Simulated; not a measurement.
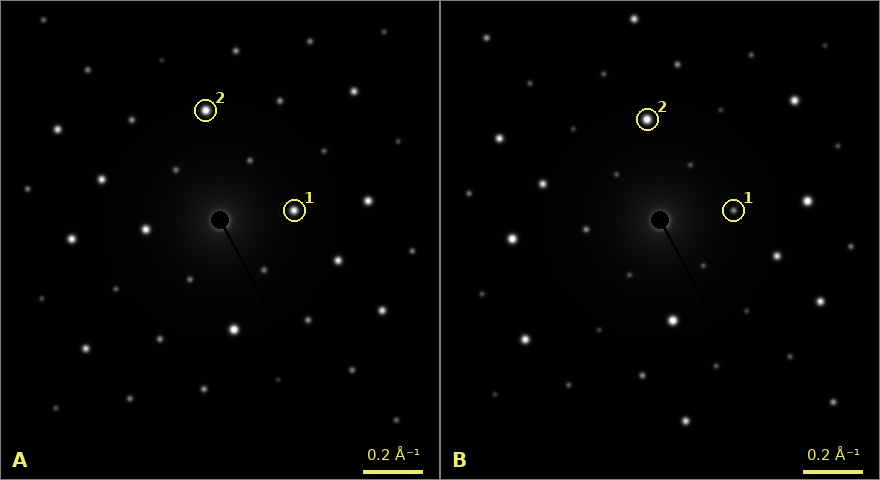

Kinematic electron diffraction patterns (120 kV, B = 0.5 Å², same scale) along [001] of the run's own cell, for the start and the end of one relaxation of TiSbO3 with the program, DFT, PAW plane waves, pbesol+U. k mesh 4×4×4. The start is a generated model structure, and the relaxation ends in the nearest stationary point of its symmetry, not necessarily the ground state. Spot 1 is -1 -1 0 and spot 2 is 1 -1 0 in both.

Start structure:

```yaml
crystal:
  lattice:
    - [2.38616, -1.75923, -4.38399]
    - [0.00000, 2.96457, -4.38399]
    - [3.48269, 1.75923, 4.38399]
  atoms:
    - { symbol: Sb, position: [0.34200, 0.34200, 0.02600] }
    - { symbol: Sb, position: [0.65800, 0.65800, 0.97400] }
    - { symbol: Ti, position: [0.15600, 0.15600, 0.46800] }
    - { symbol: Ti, position: [0.84400, 0.84400, 0.53200] }
    - { symbol: O, position: [0.54000, 0.97000, 0.77000] }
    - { symbol: O, position: [0.26000, 0.54000, 0.77000] }
    - { symbol: O, position: [0.97000, 0.26000, 0.77000] }
    - { symbol: O, position: [0.46000, 0.03000, 0.23000] }
    - { symbol: O, position: [0.74000, 0.46000, 0.23000] }
    - { symbol: O, position: [0.03000, 0.74000, 0.23000] }
```

Which pattern belongs to the start structure, and which to the relaxed one?

A is the start: its cell gives d(1) = 3.913 Å, d(2) = 2.646 Å and an angle of 90.0°. B is the relaxed structure, with d(1) = 3.930 Å (+0.4 %), d(2) = 2.885 Å (+9.0 %) and 90.0°.

Name reflections whose intensity changes strongly on relaxation.

1 2 0 fades out of sight; 1 1 0 goes from 60 to 6.4 % of the strongest spot; 1 3 0 goes from 28 to 62 % of the strongest spot.

What did the relaxation do to the structure and the energy?

The volume changed by +0.6 % to 12.23 Å³ an atom; with the mean shift removed, the atoms moved by up to 0.42 Å relative to the cell; the space group stayed R-3 (No. 148); the free energy fell by 450 meV an atom. Relaxed cell: a = 5.769 Å, b = 5.769 Å, c = 5.393 Å, α = 122.33°, β = 122.33°, γ = 60.00°.

Timing: the run behind this (10 atoms in its input) took 90 s (wall time) on 2 threads of Intel Xeon 6975P-C (Granite Rapids). The command was `dft run input.yaml --threads 2 --pin off --max-ram 3584MiB --backend cpu --events-out ev --progress --plain --runs-dir out`. The host was shared, and the program was a development build.
